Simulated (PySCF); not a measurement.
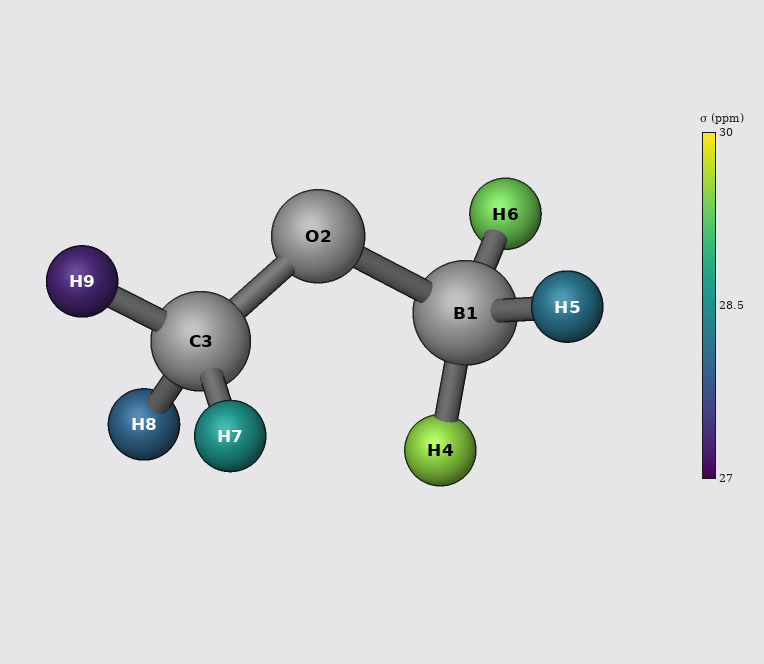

Atoms are coloured by their isotropic NMR shieldings (H only, the others grey). Charge −1, singlet. Geometry: a frame of a GFN2-xTB molecular-dynamics simulation, not a minimum. Method: GIAO PBE0/pcSseg-1 NMR shielding, non-relativistic, gas phase (PySCF 2.14.0).

List the isotropic NMR shieldings of the H atoms.

```
atom  σ (ppm)
  H4    29.51
  H5    28.17
  H6    29.35
  H7    28.55
  H8    27.97
  H9    27.33
```

Timing: the PBE0/pcSseg-1 NMR shielding run behind this (9 atoms in its input) took 7 s of wall time on one thread (processor not recorded).
